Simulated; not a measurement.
# Where in k electrons pass: Σ5(210) grain boundary in fcc Ir with Co (substitutional)

Electrons pass Σ5(210) grain boundary in fcc Ir with Co (substitutional) along the stacking direction (PBE). Each point is one wave vector in the plane, which is kept on the way through; each spin is counted by itself, at the Fermi level. The mesh has 18 × 18 points. Spin–orbit coupling is left out. The cell repeats in the plane, so there is one such atom to every 16 Å².

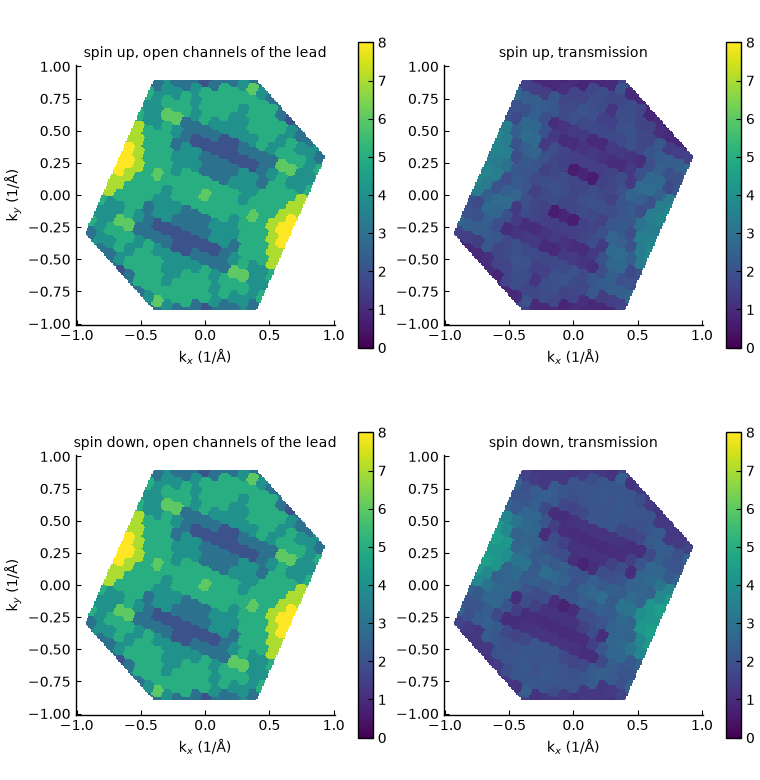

Averaged over the zone for spin up the lead offers 4.41 channels a cell and 1.9 pass, 42 %. Averaged over the zone for spin down the lead offers 4.41 channels a cell and 2.1 pass, 47 %.

Unless a measurement is named, the values are calculated.

Run time: 44 min on 4 threads of Intel Xeon Platinum 8259CL at 2.50GHz (Skylake/Cascade Lake), shared host (SCF and transmission, PBE, spin-polarised, CoIr47, 48 atoms, k-mesh 7×7×1, cutoff 420 eV).
